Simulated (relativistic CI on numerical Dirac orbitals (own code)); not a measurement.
## Os⁵⁺: relativistic CI calculation

System: Os⁵⁺.
Method: Dirac-Coulomb-Breit CI, KLI orbitals optimised for each configuration, model QED (radiative potential, 1s self-energy scaled to tabulated hydrogen-like ionisation energies), valence Slater integrals scaled by 0.8, one configuration in a parametric crystal field (relativistic CI on numerical Dirac orbitals, in-house).

**Summary**

- outcome: converged
- levels computed: 39
- hardware: 1 CPU thread, shared host

**The input**
```
atom Os  Z=76  charge=5  electrons=71
nucleus A=192  rms_radius_fm=5.4126
hamiltonian dirac-coulomb  breit=on  qed=on  c_scale=1
orbitals kli  potential=per-configuration
slater_scale 0.8
correlation none
mixing on
configurations
  [Xe] 4f14 5d3
end
crystal_field Oh 10Dq=56600
```

The program writes its results to a structured record and prints no log; tables and figures of this report are taken from that record.

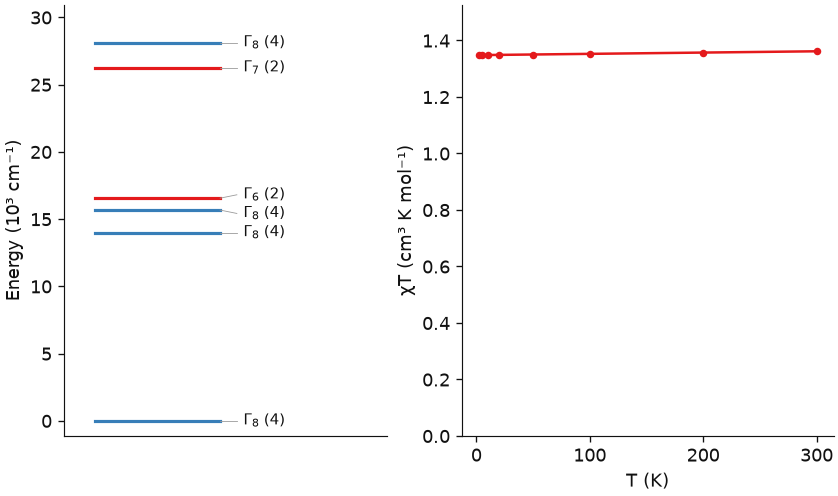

**Figure 1.** Os⁵⁺ (5d³) in a field of Oh symmetry with 10Dq = 56,600 cm⁻¹. Labels give the double-group representation and, in brackets, the degeneracy; the lowest 6 of 39 levels are drawn. One open-shell configuration in a parametric field without covalency; powder susceptibility by Van Vleck's formula. The ground level is Γ₈, a quartet, with total spin S = 1.46 (from expectation values). The next level lies at 14,000 cm⁻¹ (Γ₈). The field lowers the ground state by 57,400 cm⁻¹ against the free ion. χT is 1.35 cm³ K mol⁻¹ at 2 K, 1.35 at 50 K and 1.36 at 300 K, an effective moment of 3.30 μB at room temperature.
